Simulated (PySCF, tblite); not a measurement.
# C₃H₄N₂: protonation, NMR shifts, part 2 of 3

tblite 0.8.0 and PySCF 2.14.0. Atoms count from 0. Earlier steps stand in the parts before.

## Step 10: Harmonic vibrations (C3H5N2+, c1c[nH+]c[nH]1): PBE0-D3(BJ)/def2-SVP

The job: settings as JSON, then the geometry in Å.

```
{"job": {"xc": "PBE0", "basis": "def2-SVP", "d3": "d3bj", "grid": 2, "kind": "hessian"}, "charge": 1, "multiplicity": 1}
C     -0.855649    -0.905349    -0.086870
C     -0.907289     0.455019    -0.174979
N      0.391669     0.897765    -0.104395
C      1.219442    -0.135504     0.022314
N      0.472650    -1.236036     0.034028
H     -1.647781    -1.650098    -0.101292
H     -1.753303     1.129886    -0.280534
H      0.686591     1.870994    -0.141733
H      2.304466    -0.089150     0.101932
H      0.840376    -2.180955     0.120318
```

Standard output:

```text
coarse grid: 8488 points
cycle   1  E = -226.1409143937  dE =  1.255e+00  |g| = 2.293e-01  |ddm| = 3.362e+00
cycle   2  E = -226.1332663314  dE =  7.648e-03  |g| = 3.025e-01  |ddm| = 5.923e-01
cycle   3  E = -226.1574809036  dE = -2.421e-02  |g| = 4.205e-02  |ddm| = 3.209e-01
cycle   4  E = -226.1578640573  dE = -3.832e-04  |g| = 1.751e-02  |ddm| = 4.635e-02
cycle   5  E = -226.1579252946  dE = -6.124e-05  |g| = 4.773e-03  |ddm| = 1.489e-02
cycle   6  E = -226.1579299584  dE = -4.664e-06  |g| = 5.900e-04  |ddm| = 3.784e-03
final grid: 82472 points
cycle   7  E = -226.1813254625  dE = -2.094e-05  |g| = 6.300e-03  |ddm| = 1.772e-02
cycle   8  E = -226.1813239731  dE =  1.489e-06  |g| = 7.117e-03  |ddm| = 1.049e-02
cycle   9  E = -226.1813350793  dE = -1.111e-05  |g| = 8.142e-04  |ddm| = 5.273e-03
cycle  10  E = -226.1813352278  dE = -1.484e-07  |g| = 2.014e-04  |ddm| = 7.541e-04
cycle  11  E = -226.1813352354  dE = -7.606e-09  |g| = 5.779e-05  |ddm| = 1.699e-04
cycle  12  E = -226.1813352359  dE = -5.803e-10  |g| = 3.179e-05  |ddm| = 7.123e-05
cycle  13  E = -226.1813352362  dE = -2.388e-10  |g| = 5.216e-06  |ddm| = 2.709e-05
cycle  14  E = -226.1813352362  dE = -7.901e-12  |g| = 1.380e-06  |ddm| = 5.241e-06
converged SCF energy = -226.1813352362

mode    cm-1
  1     639.9
  2     646.6
  3     723.4
  4     747.7
  5     772.8
  6     887.2
  7     913.0
  8     922.8
  9     943.0
 10    1079.6
 11    1114.1
 12    1153.2
 13    1192.8
 14    1242.7
 15    1341.9
 16    1490.0
 17    1506.9
 18    1605.6
 19    1651.3
 20    3305.9
 21    3306.4
 22    3323.9
 23    3629.0
 24    3637.3
ZPE 225.957  H(298)-E 238.212  G(298)-E 158.569 kJ/mol  S 267.12 J/(mol K)
```

It took 1.9 min on 1 thread of AMD EPYC 7R43, shared host; peak memory 1.5 GiB.

Zero-point energy 225.96 kJ/mol (xTB gave 214.07).

## Step 11: Single point (C₃H₅N₂+, c1c[nH+]c[nH]1): wB97X-D3(BJ)/def2-TZVP

Geometry: PBE0-D3(BJ)/def2-SVP.

Settings changed since step 10:

```diff
@@ -1,2 +1,2 @@
-{"job": {"xc": "PBE0", "basis": "def2-SVP", "d3": "d3bj", "grid": 2, "kind": "hessian"}, "charge": 1, "multiplicity": 1}
+{"job": {"kind": "sp", "xc": "wB97X", "basis": "def2-TZVP", "d3": "d3bj", "grid": 2}, "charge": 1, "multiplicity": 1}
 C     -0.855649    -0.905349    -0.086870
```

Standard output:

```text
coarse grid: 8488 points
cycle   1  E = -226.7442394756  dE =  1.588e+00  |g| = 3.486e-01  |ddm| = 2.358e+00
cycle   2  E = -226.7723530341  dE = -2.811e-02  |g| = 2.341e-01  |ddm| = 4.147e-01
cycle   3  E = -226.7838856355  dE = -1.153e-02  |g| = 5.188e-02  |ddm| = 1.458e-01
cycle   4  E = -226.7845172246  dE = -6.316e-04  |g| = 1.427e-02  |ddm| = 5.328e-02
cycle   5  E = -226.7845649800  dE = -4.776e-05  |g| = 3.570e-03  |ddm| = 1.315e-02
cycle   6  E = -226.7845683120  dE = -3.332e-06  |g| = 6.487e-04  |ddm| = 4.301e-03
final grid: 82472 points
cycle   7  E = -226.7660154335  dE = -4.106e-05  |g| = 2.202e-03  |ddm| = 3.914e-02
cycle   8  E = -226.7660162623  dE = -8.288e-07  |g| = 1.435e-03  |ddm| = 3.166e-03
cycle   9  E = -226.7660166350  dE = -3.727e-07  |g| = 3.099e-04  |ddm| = 7.684e-04
cycle  10  E = -226.7660166652  dE = -3.012e-08  |g| = 1.247e-04  |ddm| = 2.902e-04
cycle  11  E = -226.7660166692  dE = -4.095e-09  |g| = 3.125e-05  |ddm| = 8.394e-05
converged SCF energy = -226.7660166692
```

Run time: 9.1 s. Hardware: 1 thread of AMD EPYC 7R43, shared host; peak memory 0.65 GiB.

## Step 12: Single point (C₃H₄N₂): wB97X-D3(BJ)/def2-TZVP in chloroform

Geometry: PBE0-D3(BJ)/def2-SVP.

The job: settings as JSON, then the geometry in Å.

```
{"job": {"kind": "sp", "xc": "wB97X", "basis": "def2-TZVP", "d3": "d3bj", "grid": 2, "solvent": "chloroform"}, "charge": 0, "multiplicity": 1}
C     -0.802850    -0.931286     0.076811
C     -0.888640     0.411019    -0.207842
N      0.400135     0.872264    -0.129942
C      1.190921    -0.186704     0.191340
N      0.493747    -1.286864     0.322827
H     -1.614645    -1.656766     0.115567
H     -1.726997     1.058627    -0.451397
H      0.703778     1.824393    -0.283257
H      2.270007    -0.092166     0.315966
```

Standard output:

```text
final grid: 77096 points
cycle   1  E = -226.3994518032  dE = -1.195e-03  |g| = 3.347e-02  |ddm| = 1.787e-01
cycle   2  E = -226.3994837739  dE = -3.197e-05  |g| = 3.605e-02  |ddm| = 9.119e-02
cycle   3  E = -226.3997545625  dE = -2.708e-04  |g| = 3.537e-03  |ddm| = 2.011e-02
cycle   4  E = -226.3997606270  dE = -6.064e-06  |g| = 1.707e-03  |ddm| = 1.913e-02
cycle   5  E = -226.3997617284  dE = -1.101e-06  |g| = 3.560e-04  |ddm| = 8.117e-03
cycle   6  E = -226.3997617766  dE = -4.817e-08  |g| = 1.324e-04  |ddm| = 1.664e-03
cycle   7  E = -226.3997617825  dE = -5.980e-09  |g| = 4.097e-05  |ddm| = 4.292e-04
converged SCF energy = -226.3997617825
```

Run time: 7.8 s. Hardware: 1 thread of AMD EPYC 7R43, shared host; peak memory 0.68 GiB.

## Step 13: Single point (C₃H₅N₂+, c1c[nH+]c[nH]1): wB97X-D3(BJ)/def2-TZVP in chloroform

Geometry: PBE0-D3(BJ)/def2-SVP.

The job: settings as JSON, then the geometry in Å.

```
{"job": {"kind": "sp", "xc": "wB97X", "basis": "def2-TZVP", "d3": "d3bj", "grid": 2, "solvent": "chloroform"}, "charge": 1, "multiplicity": 1}
C     -0.855649    -0.905349    -0.086870
C     -0.907289     0.455019    -0.174979
N      0.391669     0.897765    -0.104395
C      1.219442    -0.135504     0.022314
N      0.472650    -1.236036     0.034028
H     -1.647781    -1.650098    -0.101292
H     -1.753303     1.129886    -0.280534
H      0.686591     1.870994    -0.141733
H      2.304466    -0.089150     0.101932
H      0.840376    -2.180955     0.120318
```

Standard output:

```text
final grid: 82472 points
cycle   1  E = -226.8452489768  dE = -3.786e-04  |g| = 1.193e-02  |ddm| = 9.036e-02
cycle   2  E = -226.8452797539  dE = -3.078e-05  |g| = 8.866e-03  |ddm| = 2.156e-02
cycle   3  E = -226.8452984727  dE = -1.872e-05  |g| = 1.433e-03  |ddm| = 5.933e-03
cycle   4  E = -226.8452996175  dE = -1.145e-06  |g| = 4.948e-04  |ddm| = 3.749e-03
cycle   5  E = -226.8452997078  dE = -9.028e-08  |g| = 1.214e-04  |ddm| = 6.558e-04
cycle   6  E = -226.8452997162  dE = -8.393e-09  |g| = 3.766e-05  |ddm| = 1.957e-04
converged SCF energy = -226.8452997162
```

Run time: 8.4 s. Hardware: 1 thread of AMD EPYC 7R43, shared host; peak memory 0.7 GiB.

## Step 14: Single point (C3H4N2): wB97X-D3(BJ)/def2-TZVP in acetonitrile

Geometry: PBE0-D3(BJ)/def2-SVP.

The job: settings as JSON, then the geometry in Å.

```
{"job": {"kind": "sp", "xc": "wB97X", "basis": "def2-TZVP", "d3": "d3bj", "grid": 2, "solvent": "acetonitrile"}, "charge": 0, "multiplicity": 1}
C     -0.802850    -0.931286     0.076811
C     -0.888640     0.411019    -0.207842
N      0.400135     0.872264    -0.129942
C      1.190921    -0.186704     0.191340
N      0.493747    -1.286864     0.322827
H     -1.614645    -1.656766     0.115567
H     -1.726997     1.058627    -0.451397
H      0.703778     1.824393    -0.283257
H      2.270007    -0.092166     0.315966
```

Standard output:

```text
final grid: 77096 points
cycle   1  E = -226.4035429835  dE = -2.276e-03  |g| = 4.327e-02  |ddm| = 2.378e-01
cycle   2  E = -226.4036875286  dE = -1.445e-04  |g| = 4.408e-02  |ddm| = 1.335e-01
cycle   3  E = -226.4040960930  dE = -4.086e-04  |g| = 5.606e-03  |ddm| = 2.563e-02
cycle   4  E = -226.4041134754  dE = -1.738e-05  |g| = 2.533e-03  |ddm| = 3.463e-02
cycle   5  E = -226.4041159365  dE = -2.461e-06  |g| = 4.807e-04  |ddm| = 1.252e-02
cycle   6  E = -226.4041160329  dE = -9.637e-08  |g| = 1.944e-04  |ddm| = 2.485e-03
cycle   7  E = -226.4041160458  dE = -1.294e-08  |g| = 5.629e-05  |ddm| = 6.851e-04
cycle   8  E = -226.4041160474  dE = -1.584e-09  |g| = 1.302e-05  |ddm| = 2.764e-04
converged SCF energy = -226.4041160474
```

Run time: 7.8 s. Hardware: 1 thread of AMD EPYC 7R43, shared host; peak memory 0.68 GiB.

## Step 15: Single point (C₃H₅N₂+, c1c[nH+]c[nH]1): wB97X-D3(BJ)/def2-TZVP in acetonitrile

Geometry: PBE0-D3(BJ)/def2-SVP.

The job: settings as JSON, then the geometry in Å.

```
{"job": {"kind": "sp", "xc": "wB97X", "basis": "def2-TZVP", "d3": "d3bj", "grid": 2, "solvent": "acetonitrile"}, "charge": 1, "multiplicity": 1}
C     -0.855649    -0.905349    -0.086870
C     -0.907289     0.455019    -0.174979
N      0.391669     0.897765    -0.104395
C      1.219442    -0.135504     0.022314
N      0.472650    -1.236036     0.034028
H     -1.647781    -1.650098    -0.101292
H     -1.753303     1.129886    -0.280534
H      0.686591     1.870994    -0.141733
H      2.304466    -0.089150     0.101932
H      0.840376    -2.180955     0.120318
```

Standard output:

```text
final grid: 82472 points
cycle   1  E = -226.8641881529  dE = -6.933e-04  |g| = 1.574e-02  |ddm| = 1.189e-01
cycle   2  E = -226.8642530647  dE = -6.491e-05  |g| = 1.098e-02  |ddm| = 3.081e-02
cycle   3  E = -226.8642827458  dE = -2.968e-05  |g| = 2.183e-03  |ddm| = 7.961e-03
cycle   4  E = -226.8642856383  dE = -2.892e-06  |g| = 7.192e-04  |ddm| = 6.072e-03
cycle   5  E = -226.8642858339  dE = -1.956e-07  |g| = 1.767e-04  |ddm| = 9.501e-04
cycle   6  E = -226.8642858548  dE = -2.087e-08  |g| = 6.607e-05  |ddm| = 3.223e-04
cycle   7  E = -226.8642858576  dE = -2.868e-09  |g| = 2.845e-05  |ddm| = 1.267e-04
converged SCF energy = -226.8642858576
```

Wall time 8.7 s (1 thread of AMD EPYC 7R43, shared host); peak memory 0.7 GiB.

## Step 16: Relaxing the molecule with GFN2-xTB

This step treats C₃H₅N₂+, `C1=C[NH2+]C=N1`.

The job: settings as JSON, then the geometry in Å.

```
{"job": {"kind": "relax", "xc": "GFN2-xTB", "basis": "xTB"}, "charge": 1, "multiplicity": 1}
C     -0.786600    -0.937400     0.071500
C     -0.899400     0.419700    -0.230900
N      0.417600     0.864700    -0.126800
C      1.188400    -0.172100     0.170700
N      0.490500    -1.290700     0.334200
H     -1.625600    -1.658500     0.106800
H     -1.726600     1.064500    -0.462400
H      0.715200     1.833400    -0.278200
H      2.279000    -0.099000     0.314700
H      0.211000     0.958300     0.895900
```

Standard output:

```text
step      E/eV     max force
  0    -387.94531    6.342
  1    -388.52787    2.370
  2    -388.67768    1.695
  3    -388.80778    1.438
  4    -388.91536    1.419
  5    -389.00116    1.407
  6    -389.10239    0.915
  7    -389.17389    0.846
  8    -389.22132    0.772
  9    -389.25758    0.464
 10    -389.27818    0.488
 11    -389.29647    0.471
 12    -389.31805    0.404
 13    -389.33319    0.423
 14    -389.34777    0.401
 15    -389.36058    0.323
 16    -389.37309    0.320
 17    -389.38351    0.287
 18    -389.39150    0.288
 19    -389.39729    0.263
 20    -389.40116    0.133
 21    -389.40282    0.116
 22    -389.40384    0.102
 23    -389.40497    0.100
 24    -389.40602    0.087
 25    -389.40669    0.048
 26    -389.40699    0.043
 27    -389.40716    0.029
 28    -389.40728    0.022
 29    -389.40735    0.017
 30    -389.40738    0.014
 31    -389.40739    0.009
```

Step by step:

```tsv
step	energy from step 0 (eV)	largest force (eV/Å)
0	0.0000	6.3417
1	-0.5826	2.3702
2	-0.7324	1.6948
3	-0.8625	1.4381
4	-0.9701	1.4187
5	-1.0559	1.4070
6	-1.1571	0.9151
7	-1.2286	0.8462
8	-1.2760	0.7722
9	-1.3123	0.4636
10	-1.3329	0.4880
11	-1.3512	0.4707
12	-1.3727	0.4039
13	-1.3879	0.4234
14	-1.4025	0.4014
15	-1.4153	0.3230
16	-1.4278	0.3201
17	-1.4382	0.2873
18	-1.4462	0.2885
19	-1.4520	0.2628
20	-1.4558	0.1330
21	-1.4575	0.1155
22	-1.4585	0.1015
23	-1.4597	0.1003
24	-1.4607	0.0866
25	-1.4614	0.0476
26	-1.4617	0.0425
27	-1.4618	0.0287
28	-1.4620	0.0222
29	-1.4620	0.0172
30	-1.4621	0.0137
31	-1.4621	0.0090
```

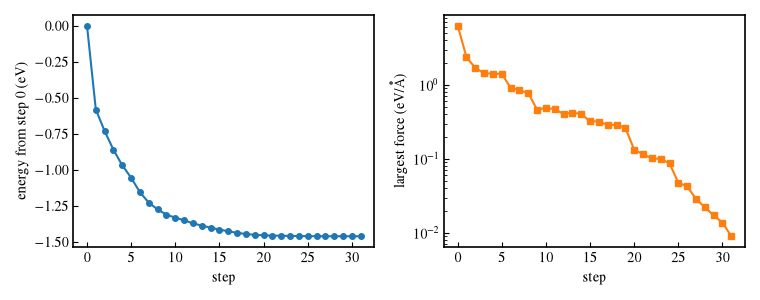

Energy and force, step by step.

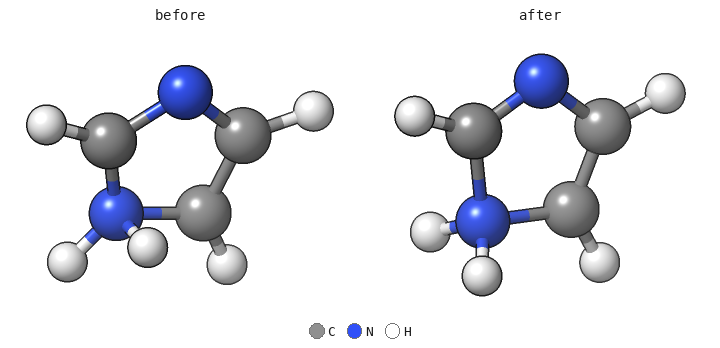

The geometry before (left) and after (right).

Distances of close pairs at the start and the end, largest changes first:

```tsv
bond	before (Å)	after (Å)	change (Å)
N2–C3	1.326	1.508	+0.182
C3–N4	1.329	1.248	-0.081
C1–N2	1.394	1.458	+0.064
C0–C1	1.395	1.339	-0.056
C0–N4	1.351	1.393	+0.042
C0–H5	1.107	1.074	-0.033
C3–H8	1.102	1.073	-0.030
N2–H9	1.048	1.032	-0.015
```

The next job starts from the end point, and lists it.

## Step 17: Infrared spectrum with GFN2-xTB

The job: settings as JSON, then the geometry in Å.

```
{"job": {"kind": "ir", "xc": "GFN2-xTB", "basis": "xTB"}, "charge": 1, "multiplicity": 1}
C     -0.816359    -0.953022    -0.066183
C     -0.953405     0.378562    -0.086492
N      0.362256     0.965987     0.138991
C      1.203072    -0.277917     0.278240
N      0.511527    -1.309337     0.158164
H     -1.557071    -1.719801    -0.194996
H     -1.815882     0.998804    -0.231277
H      0.674336     1.558225    -0.646288
H      2.258754    -0.211930     0.458368
H      0.396369     1.553212     0.987050
```

Standard output:

```text
mode    cm-1     km/mol
  1     369.2     31.74
  2     548.7      6.57
  3     700.8     83.15
  4     740.0     45.41
  5     753.9      4.81
  6     809.1      2.84
  7     834.1     48.56
  8     851.5      1.20
  9     877.3      5.77
 10     958.8      0.03
 11     978.0     34.30
 12    1059.1      9.03
 13    1070.9      5.97
 14    1093.1     58.02
 15    1128.0     96.60
 16    1230.7      1.65
 17    1363.0    145.95
 18    1544.5     10.19
 19    1661.7     72.96
 20    3156.3    100.43
 21    3156.4     64.78
 22    3160.6     37.13
 23    3172.6     80.78
 24    3180.1     51.22
ZPE 205.748  H(298)-E 219.131  G(298)-E 135.973 kJ/mol  S 278.92 J/(mol K)
```

The strongest bands and the atoms that carry them (share of the mass-weighted mode):

```tsv
cm⁻¹	km/mol	atoms
701	83.2	H8 32 %, N2 18 %, H9 15 %, H7 15 %
1093	58.0	H8 36 %, H9 14 %, H7 14 %
1128	96.6	N2 20 %, H8 19 %, H9 17 %, H7 17 %
1363	145.9	H9 46 %, H7 46 %
1662	73.0	N4 44 %, C3 44 %
3156	100.4	H9 36 %, H7 25 %, H5 24 %
3156	64.8	H5 48 %, H9 16 %, H7 14 %, H6 14 %
3173	80.8	H6 33 %, H7 31 %, H9 23 %
```

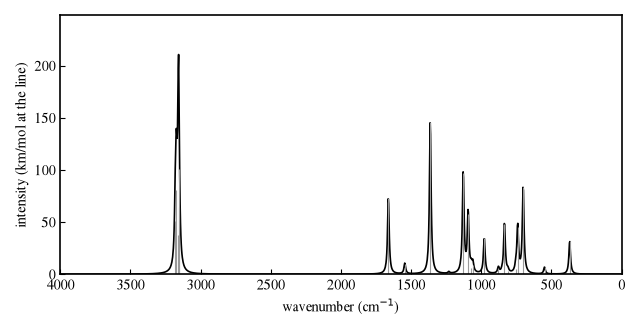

The infrared spectrum from these modes, unscaled. Lines are broadened to a width of 14 cm⁻¹ (Lorentzian).

## Step 18: Optimising the geometry at PBE0-D3(BJ)/def2-SVP

This step treats C3H5N2+, `C1=C[NH2+]C=N1`.

Settings changed since step 17:

```diff
@@ -1,2 +1,2 @@
-{"job": {"kind": "ir", "xc": "GFN2-xTB", "basis": "xTB"}, "charge": 1, "multiplicity": 1}
+{"job": {"xc": "PBE0", "basis": "def2-SVP", "d3": "d3bj", "grid": 1, "kind": "geom"}, "charge": 1, "multiplicity": 1}
 C     -0.816359    -0.953022    -0.066183
```

Standard output:

```text
step   0  E = -226.08611330  max force = 0.014942
step   1  E = -226.08790031  max force = 0.003043
step   2  E = -226.08793145  max force = 0.000212
step   3  E = -226.08793106  max force = 0.000046
optimisation converged
```

Run time: 13 s. Hardware: 1 thread of AMD EPYC 7R43, shared host; peak memory 0.41 GiB.

Step by step:

```tsv
step	energy from step 0 (eV)	largest force component (eV/Å)
0	0.0000	0.7683
1	-0.0486	0.1565
2	-0.0495	0.0109
3	-0.0495	0.0024
```

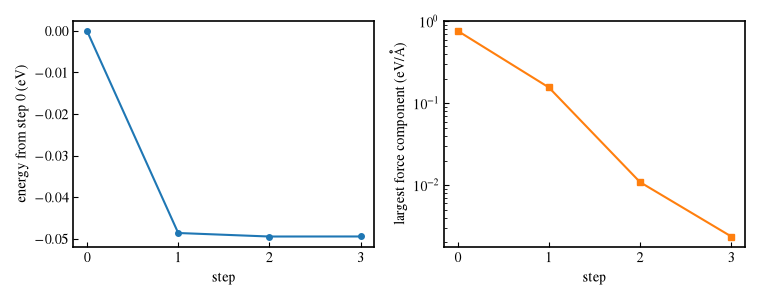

Energy and largest force along the relaxation.

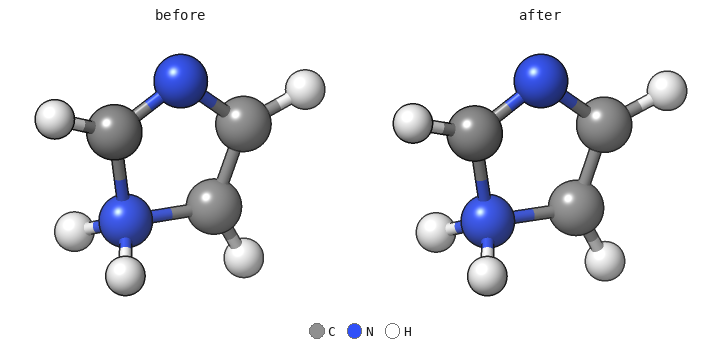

The geometry before (left) and after (right).

Close pairs (by a distance rule), those that changed most:

```tsv
bond	before (Å)	after (Å)	change (Å)
C3–H8	1.073	1.094	+0.021
C0–N4	1.393	1.410	+0.017
C1–H6	1.072	1.089	+0.017
C0–H5	1.074	1.090	+0.016
C3–N4	1.248	1.258	+0.010
N2–C3	1.508	1.498	-0.010
C1–N2	1.458	1.463	+0.004
N2–H7	1.032	1.035	+0.003
```

The end geometry stands in the next job.

```tsv
at the end point	value
point group (found at 0.08 Å tolerance)	Cs
rotational constants (GHz, main isotopes)	8.954, 8.615, 4.499
```

## Step 19: Harmonic vibrations (C₃H₅N₂+, C1=C[NH2+]C=N1): PBE0-D3(BJ)/def2-SVP

The job: settings as JSON, then the geometry in Å.

```
{"job": {"xc": "PBE0", "basis": "def2-SVP", "d3": "d3bj", "grid": 2, "kind": "hessian"}, "charge": 1, "multiplicity": 1}
C     -0.812931    -0.957163    -0.074517
C     -0.970632     0.373513    -0.087896
N      0.355947     0.943721     0.145427
C      1.213453    -0.276698     0.279788
N      0.529625    -1.324688     0.151580
H     -1.579079    -1.720452    -0.213257
H     -1.831302     1.025183    -0.228894
H      0.675475     1.545641    -0.634055
H      2.284945    -0.159665     0.464378
H      0.395587     1.528575     0.998896
```

Standard output:

```text
coarse grid: 8488 points
cycle   1  E = -225.9997817026  dE =  1.159e+00  |g| = 4.700e-01  |ddm| = 3.320e+00
cycle   2  E = -225.8704451947  dE =  1.293e-01  |g| = 9.103e-01  |ddm| = 1.324e+00
cycle   3  E = -226.0622688588  dE = -1.918e-01  |g| = 7.452e-02  |ddm| = 8.066e-01
cycle   4  E = -226.0630108416  dE = -7.420e-04  |g| = 4.914e-02  |ddm| = 9.196e-02
cycle   5  E = -226.0635278179  dE = -5.170e-04  |g| = 8.000e-03  |ddm| = 4.300e-02
cycle   6  E = -226.0635404597  dE = -1.264e-05  |g| = 3.299e-03  |ddm| = 9.561e-03
cycle   7  E = -226.0635431355  dE = -2.676e-06  |g| = 8.129e-04  |ddm| = 3.361e-03
final grid: 82472 points
cycle   8  E = -226.0879327374  dE = -2.383e-05  |g| = 5.009e-03  |ddm| = 1.753e-02
cycle   9  E = -226.0879322225  dE =  5.149e-07  |g| = 5.385e-03  |ddm| = 1.021e-02
cycle  10  E = -226.0879392223  dE = -7.000e-06  |g| = 1.302e-03  |ddm| = 5.547e-03
cycle  11  E = -226.0879396235  dE = -4.012e-07  |g| = 2.880e-04  |ddm| = 1.268e-03
cycle  12  E = -226.0879396406  dE = -1.714e-08  |g| = 8.840e-05  |ddm| = 2.667e-04
cycle  13  E = -226.0879396423  dE = -1.617e-09  |g| = 2.386e-05  |ddm| = 7.869e-05
cycle  14  E = -226.0879396424  dE = -1.014e-10  |g| = 1.142e-05  |ddm| = 2.593e-05
cycle  15  E = -226.0879396424  dE = -2.984e-11  |g| = 8.257e-07  |ddm| = 9.604e-06
converged SCF energy = -226.0879396424

mode    cm-1
  1     386.3
  2     558.2
  3     722.7
  4     756.5
  5     802.3
  6     859.9
  7     898.5
  8     942.1
  9     977.4
 10     991.4
 11    1089.4
 12    1140.3
 13    1155.8
 14    1223.8
 15    1287.5
 16    1344.1
 17    1537.8
 18    1651.4
 19    1730.9
 20    3262.4
 21    3281.7
 22    3308.0
 23    3377.6
 24    3431.4
ZPE 219.618  H(298)-E 232.513  G(298)-E 149.983 kJ/mol  S 276.80 J/(mol K)
```

Wall time 1.9 min (1 thread of AMD EPYC 7R43, shared host); peak memory 1.5 GiB.

Zero-point energy 219.62 kJ/mol (xTB gave 205.75).

## Step 20: Single point (C₃H₅N₂+, C1=C[NH2+]C=N1): wB97X-D3(BJ)/def2-TZVP

Geometry: PBE0-D3(BJ)/def2-SVP.

Settings changed since step 19:

```diff
@@ -1,2 +1,2 @@
-{"job": {"xc": "PBE0", "basis": "def2-SVP", "d3": "d3bj", "grid": 2, "kind": "hessian"}, "charge": 1, "multiplicity": 1}
+{"job": {"kind": "sp", "xc": "wB97X", "basis": "def2-TZVP", "d3": "d3bj", "grid": 2}, "charge": 1, "multiplicity": 1}
 C     -0.812931    -0.957163    -0.074517
```

Standard output:

```text
coarse grid: 8488 points
cycle   1  E = -226.5995084078  dE =  1.445e+00  |g| = 5.897e-01  |ddm| = 2.351e+00
cycle   2  E = -226.6020035432  dE = -2.495e-03  |g| = 6.994e-01  |ddm| = 7.993e-01
cycle   3  E = -226.6993117554  dE = -9.731e-02  |g| = 6.760e-02  |ddm| = 3.669e-01
cycle   4  E = -226.7003202297  dE = -1.008e-03  |g| = 3.635e-02  |ddm| = 7.513e-02
cycle   5  E = -226.7006148694  dE = -2.946e-04  |g| = 8.520e-03  |ddm| = 3.113e-02
cycle   6  E = -226.7006432218  dE = -2.835e-05  |g| = 3.159e-03  |ddm| = 1.191e-02
cycle   7  E = -226.7006471086  dE = -3.887e-06  |g| = 1.115e-03  |ddm| = 4.839e-03
final grid: 82472 points
cycle   8  E = -226.6828075297  dE = -4.202e-05  |g| = 1.954e-03  |ddm| = 3.163e-02
cycle   9  E = -226.6828082909  dE = -7.613e-07  |g| = 8.928e-04  |ddm| = 3.066e-03
cycle  10  E = -226.6828084291  dE = -1.381e-07  |g| = 4.459e-04  |ddm| = 7.096e-04
cycle  11  E = -226.6828084694  dE = -4.032e-08  |g| = 1.501e-04  |ddm| = 3.219e-04
cycle  12  E = -226.6828084746  dE = -5.226e-09  |g| = 3.409e-05  |ddm| = 1.243e-04
converged SCF energy = -226.6828084746
```

Run time: 9.5 s. Hardware: 1 thread of AMD EPYC 7R43, shared host; peak memory 0.63 GiB.

(Part 2 of 3 ends here.)
